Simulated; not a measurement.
**Single-point calculation, with input and output: AlN**

- system: AlN (P4₂/mnm, 8 atoms in the cell)
- method: DFT, PBE, dispersion d3bj, plane waves, PAW, no spin polarisation

The structure was made by a generator, so it may or may not be a known phase.

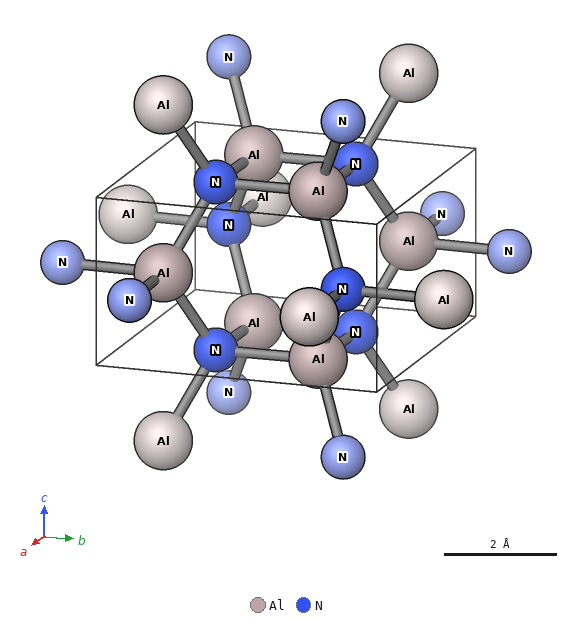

Fig. 1: The structure as given in the input (ball-and-stick view of the cell of the calculation, seen slightly off an axis; neighbours outside the cell are drawn fainter). Near neighbours in the crystal (not all of them lie inside the picture): Al has 4 N at 1.88 to 1.93 Å; N has 4 Al at 1.88 to 1.93 Å.

### Input
```yaml
crystal:
  lattice:
    - [5.3291140124, 0.0, 0.0]
    - [0.0, 5.3291140124, 0.0]
    - [0.0, 0.0, 3.1218366918]
  atoms:
    - { symbol: Al, position: [0.6769856624, 0.6769856624, 0.0] }
    - { symbol: Al, position: [0.1769856624, 0.8230143376, 0.5] }
    - { symbol: Al, position: [0.8230143376, 0.1769856624, 0.5] }
    - { symbol: Al, position: [0.3230143376, 0.3230143376, 0.0] }
    - { symbol: "N", position: [0.8154211741, 0.8154211741, 0.5] }
    - { symbol: "N", position: [0.1845788259, 0.1845788259, 0.5] }
    - { symbol: "N", position: [0.6845788259, 0.3154211741, 0.0] }
    - { symbol: "N", position: [0.3154211741, 0.6845788259, 0.0] }
basis:
  ecutwfc: 420
kpoints:
  mp_grid: { grid: [4, 4, 8] }
hamiltonian:
  xc: pbe
  dispersion: d3bj
scf:
  occupations: { method: gaussian, width: 0.02 }
  eigensolver: { kind: davidson }
output:
  forces: true
  eigenvalues: true
  stress: true
```

Run on 1 thread of AMD EPYC (Zen 3), 192 GiB of memory available, shared host.

Launch command:
```bash
dft run input.yaml --threads 1 --pin off --max-ram 2048MiB --backend cpu --events-out ev --progress --plain --runs-dir out
```

### What the program printed
```
Engine: dft, x86_64-unknown-linux-gnu
Pseudopotentials: kind: paw
Pseudopotential: Al, paw, valence charge 3, recommended cutoff 420 eV (normal), Al.paw
Pseudopotential: N, paw, valence charge 5, recommended cutoff 420 eV (normal), N.paw
Functional definition: PBE
  parameter kappa = 0.804
  parameter beta = 0.06672455060314922
  exchange = pbe_x(kappa = kappa, mu = beta*pi^2/3)
  correlation = pbe_c(beta = beta)
Crystal: 8 atoms, lattice volume = 88.658 Å³
Basis set: ecut = 420 eV, 1747 PW (Γ), exchange–correlation on 72×72×48 points (8 copies of the dense FFT grid, shifted against one another)
Bands: 24, of which v1, the nominal top of the filled ones, is band 16 counted from 1 (15 counted from 0)
Symmetry: 16 space group operations
Space group: P42/mnm (ITA 136), of the structure as read, at distance tolerance 4.5e-5 Å
k-points: 30 of 128
Non-local potential: Al, projectors of the file, l = 0: 2, l = 1: 2, l = 2: 1
Non-local potential: N, projectors of the file, l = 0: 2, l = 1: 2, l = 2: 1
PAW form: soft (Blöchl's): semilocal exchange-correlation on the pseudo side does not see the compensation charge
PAW one-centre angular grid: Al, 110 points (default); XC on 64 Gauss nodes
PAW one-centre angular grid: N, 110 points (default); XC on 64 Gauss nodes
Initial density: superposition of atomic densities (neutral atoms: chi_scale 0, normalization atom), corrected by the library's trained network
Initial wavefunctions: pseudopotential atomic-orbital guess
Functional: x = pbe(κ = 0.804, μ = 0.2195149727645171), c = pbe(β = 0.06672455060314922)
SCF iter   1: F=—  HF=-3698.785528 eV  |F-HF|=—  |Δ(HF+E_count)|=         —  Δρ=1.14e-3  dr2=6.19e-4  ethr=1.77e-3  ⟨swp⟩=11.7  Hψ=4214  notcnv=0
preconditioner: auto → none  [insulator: Δε(μ)=3.739 eV  Ē_g=12.898 eV  σ=0.020 eV  W_gap=1.00  n_scr=10 (ndim 8)  ℏωp=22.3 eV  f_vac=0.000  D(μ)=0.00/eV (n_scr^D=0)  ε∞_Penn≈4.0]
SCF iter   2: F=—  HF=-3698.786866 eV  |F-HF|=—  |Δ(HF+E_count)|=   1.34e-3  Δρ=5.67e-4  dr2=1.55e-4  ethr=1.93e-6  ⟨swp⟩=5.5  Hψ=2649  notcnv=0  defer=31
SCF iter   3: F=—  HF=-3698.787042 eV  |F-HF|=—  |Δ(HF+E_count)|=   1.76e-4  Δρ=2.34e-4  dr2=3.41e-5  ethr=4.85e-7  ⟨swp⟩=4.0  Hψ=1604  notcnv=0
automatic band count: iteration 3 solves 19 bands in place of 24: the levels show a gap, and the empty bands left out lie too high to hold charge; the band table lists the bands solved (type scf.n_extra_bands for more)
SCF iter   4: F=—  HF=-3698.788248 eV  |F-HF|=—  |Δ(HF+E_count)|=   1.21e-3  Δρ=8.75e-5  dr2=4.25e-6  ethr=1.07e-7  ⟨swp⟩=3.0  Hψ=1301  notcnv=0
SCF iter   5: F=—  HF=-3698.788250 eV  |F-HF|=—  |Δ(HF+E_count)|=   1.25e-6  Δρ=2.71e-5  dr2=6.70e-7  ethr=1.33e-8  ⟨swp⟩=4.0  Hψ=1697  notcnv=0
iter 6 solved again at ethr=1.04e-10 eV; its pass at ethr=2.09e-9 eV (dr2=3.34e-8 eV) is discarded
SCF iter   6: F=-3698.788249 eV  HF=-3698.788249 eV  |F-HF|=8.67e-9  |Δ(HF+E_count)|=   1.80e-7  Δρ=4.59e-6  dr2=2.09e-8  ethr=1.04e-10  ⟨swp⟩=4.8  Hψ=2659  notcnv=0
eigensolver tolerance schedule: the retry pair's looser diagonalisation over-reported the residual by 0.60 of it (diagonalisation noise at 0.65 of the residual, at the tolerance the schedule requests for it); recorded, not acted on — ethr = c·dr2/N_el stays at c = 1.0e-1
SCF 1 converged in 6 iterations: F = -3698.788249 eV  dr2 = 2.09e-8
  Residual-converged pass: ⟨swp⟩=3.0  Hψ=1249  notcnv=0  max |occ|·‖R‖ = 6.6e-6 eV (tolerance 6.7e-6 eV)  dr2=1.85e-8  dr2_onsite=6.72e-10  max |Δocc| = 0.0e0
  greatest PAW one-centre occupation: 0.787 electrons in one spin orbital (limit 2), on the N atom at site 7 (counted from 0), in its partial waves of l = 0
```

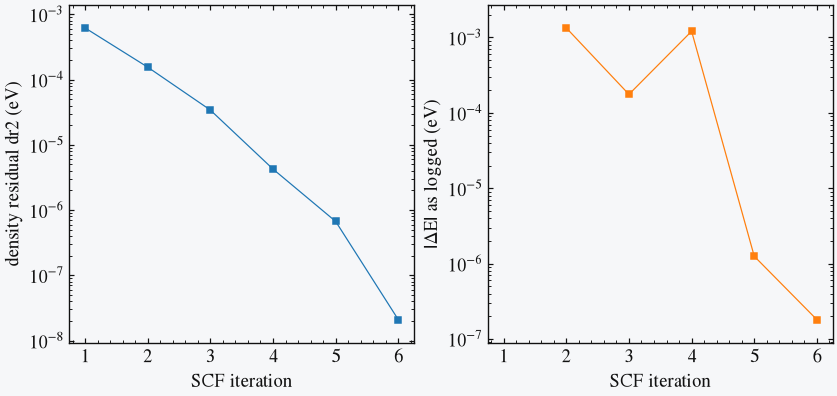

Fig. 2: Convergence of the self-consistent field: density residual dr2 and size of the energy change against the SCF iteration. The residual falls at every step.

```
SCF converged after 6 iterations
Free energy (F): -3698.788249 eV
Harris-Foulkes:  -3698.788249 eV  (|F-HF|=8.67e-9)
Internal energy: -3698.788249 eV  (E = F + TS)
E sigma→0 (E₀):  -3698.788249 eV
Fermi energy:    8.321742 eV
--- Per-component energies (eV) ---
  E_band       = 40.461913
  E_kinetic    = 634.443230
  E_local      = -960.607385  (includes V_loc(G=0)·N_el)
  E_nonlocal   = 221.042191
  E_hartree    = 334.233720
  E_xc         = -406.191551
  E_vxc        = -430.300254  (∫ρ·V_xc dr)
  E_paw        = -2380.178953  (= ΣΔE_a)
  E_vpaw       = -92.588419  (= ΣTr[D̂ρ^β])
  E_aug_tail   = 0.000396  (compensation charges beyond the density's cutoff)
  E_ewald      = -1139.510980
  E_disp       = -2.018918  (pairwise vdW)
  E_smearing   = -0.000000  (= −TS)
  E_closure    = -0.000000  (closes the sum)
  Σ components = -3698.788249   (vs F -3698.788249, Δ=0.00e0)
--- Forces (eV/Å), atoms counted from 1 ---
  atom   1  Al    -0.00028994    -0.00028994     0.00000000
  atom   2  Al    -0.00028994     0.00028994     0.00000000
  atom   3  Al     0.00028994    -0.00028994     0.00000000
  atom   4  Al     0.00028994     0.00028994     0.00000000
  atom   5  N     -0.00188979    -0.00188979     0.00000000
  atom   6  N      0.00188979     0.00188979     0.00000000
  atom   7  N      0.00188979    -0.00188979     0.00000000
  atom   8  N     -0.00188979     0.00188979     0.00000000
  max |Σ_I F_I| component: 7.16e-18 eV/Å
--- Stress (GPa, compression-positive) ---
       -3.771134       0.000000       0.000000
        0.000000      -3.771134       0.000000
        0.000000       0.000000      -3.748361
  P = ⅓ Tr σ = -3.7635 GPa (-37.635 kbar)
--- Band table (eV; the first three rows and the last of 30) ---
  k-point 0: bands = ["-8.5230", "-6.5733", "-6.5733", "-6.3017", "0.5473", "1.6830", "2.7547", "2.7547", "3.7679", "4.4619", "5.6424", "5.6424", "5.9843", "6.3604", "6.3604", "6.4518", "10.1917", "12.4794", "12.9773"]
  k-point 1: bands = ["-8.3821", "-6.4847", "-6.4847", "-6.2790", "0.6918", "1.8582", "2.8822", "2.8822", "3.7025", "3.8747", "5.0975", "5.0975", "5.3138", "6.2973", "6.2973", "6.3376", "10.7782", "12.7661", "13.2814"]
  k-point 2: bands = ["-7.9839", "-6.2671", "-6.2558", "-6.2558", "1.0692", "2.3713", "2.8359", "3.1317", "3.1317", "3.2855", "4.1402", "4.1402", "4.2484", "5.9337", "6.0552", "6.0552", "11.6906", "12.5486", "14.4385"]
  k-point 29: bands = ["-6.6499", "-6.6499", "-6.0081", "-6.0081", "0.7720", "0.7720", "1.3651", "1.3651", "4.1753", "4.1753", "5.0721", "5.0721", "5.3076", "5.3076", "5.5136", "5.5136", "11.6665", "11.6665", "12.1195"]
```

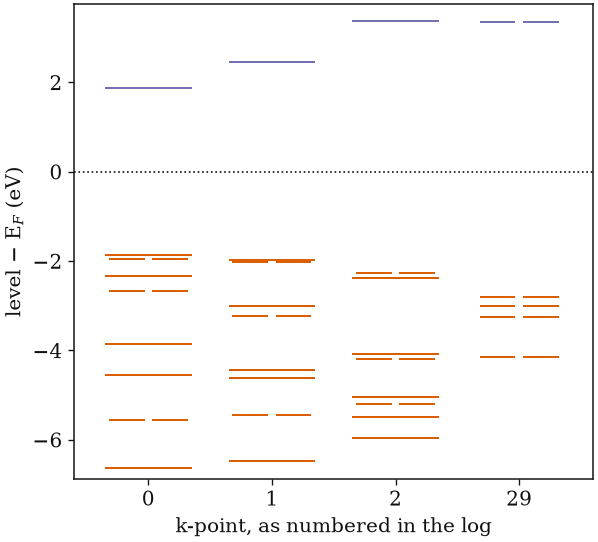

Fig. 3: Kohn–Sham levels near the Fermi level (dotted) at the few k-points that the log prints; levels within 0.02 eV of each other stand side by side. Among these points the highest filled and lowest empty levels are 3.74 eV apart, which is the gap on the mesh.

### Results in brief

```json
{"quantity": "outcome", "value": "converged"}
{"quantity": "space group (tolerance 0.01 Å)", "value": "P4₂/mnm (136)"}
{"quantity": "electrons treated", "value": "32"}
{"quantity": "free energy", "value": "−3698.7882 eV"}
{"quantity": "Fermi energy", "value": "8.322 eV"}
{"quantity": "gap on the k-point mesh", "value": "3.74 eV"}
{"quantity": "pressure", "value": "−3.76 GPa"}
{"quantity": "largest force (length of the vector)", "value": "0.003 eV/Å"}
{"quantity": "wall time", "value": "4.9 s"}
{"quantity": "peak memory", "value": "0.39 GiB"}
```

### Notes

Settings chosen away from the usual ones: hamiltonian.dispersion set to d3bj; scf.eigensolver.kind set to davidson.
